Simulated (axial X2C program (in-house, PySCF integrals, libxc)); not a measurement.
Relativistic diatomic calculation for FlS

System: FlS, single determinant with Ω = 0.
Method: HF, two-component X2C with atomic mean-field Coulomb and Gaunt terms, Fl dyall-v2z, S dyall-v2z (cores contracted) (axial X2C program (in-house, PySCF integrals, libxc)).

### Outcome

| quantity | value |
| --- | --- |
| outcome | converged |
| bond length rₑ | 2.531 Å |
| ωₑ | 224.3 cm⁻¹ |
| energy at the minimum | −50022.14630 hartree |
| depth below the fragments | −0.97 eV |
| hardware | 1 thread of Arm Neoverse N1, 16 GiB of memory available, shared host |
| wall time | 7.8 s |
| peak memory | 0.32 GiB |

### What is odd here

One thing in this input was made odd on purpose: coarse grid (nrad = 30.0) (nth = 6.0). The program ran to the end. Its numbers are those of the input as typed; this run alone doesn't show how far the oddity moves them. Hartree–Fock lacks correlation, so it usually binds too weakly.

### The input
```
{"zs": [114, 16], "q": 0, "bas": ["dyall-v2z", "dyall-v2z"], "levels": ["PBE0", "HF", "TPSS", "BP86"], "cc": false, "r0": 2.37, "npts": 10, "nst": 2, "ntry": 6, "opt": {"nrad": 30, "nth": 6}}
```

The line is the task of a batch: nuclear charges, charge, bases, the levels to run, a first guess of the distance and further settings. This report covers HF with spin-orbit coupling. The log is that of the reference distance 2.461 Å.

The run was one of a batch that the task file lists, launched with:
```bash
python <driver script> task.json out
```

### Log
```
two-component X2C + atomic mean field  HF
basis functions 190  fitting functions 1013  grid points 300
iter        total energy     max residual
   1     -50022.086194467     2.77e+00
   2     -50022.142461337     3.86e-02
   3     -50022.144517142     3.50e-03
   4     -50022.145210063     1.98e-03
   5     -50022.145456985     1.14e-03
   6     -50022.145695500     4.59e-04
   7     -50022.145731001     3.27e-04
   8     -50022.145736350     2.19e-04
   9     -50022.145738383     1.52e-04
  10     -50022.145739612     9.54e-05
  11     -50022.145740435     3.23e-05
  12     -50022.145740569     3.38e-06
  13     -50022.145740571     7.40e-07
  14     -50022.145740571     3.70e-07
converged
one-electron -67806.74072791  Coulomb 18217.40488735  exact exchange -758.36563430  xc functional 0.00000000  nuclear repulsion 392.20610838  atomic mean-field constant -66.65037409
```

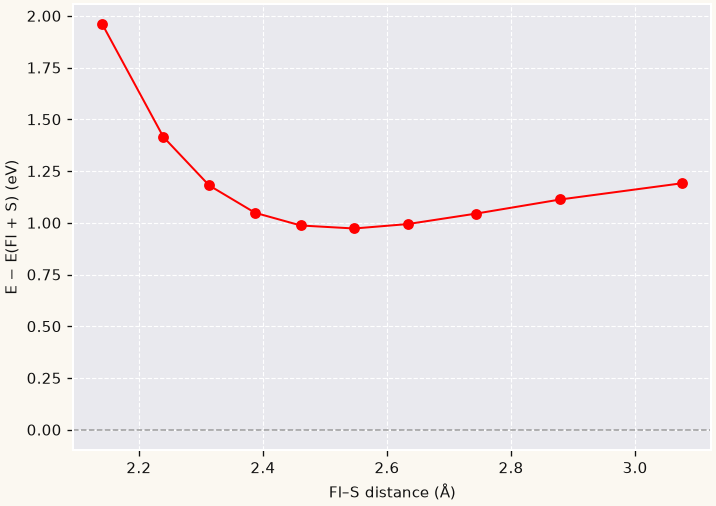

Figure 1. Energy at 10 bond lengths, for one set of occupations held fixed; the line joins the points. A polynomial of degree 6 through 9 points gives rₑ = 2.531 Å, ωₑ = 224.3 cm⁻¹, ωₑxₑ = 3.8 cm⁻¹ and Bₑ = 0.09144 cm⁻¹. The whole curve lies above Fl + S, so the molecule isn't bound against them at this level.
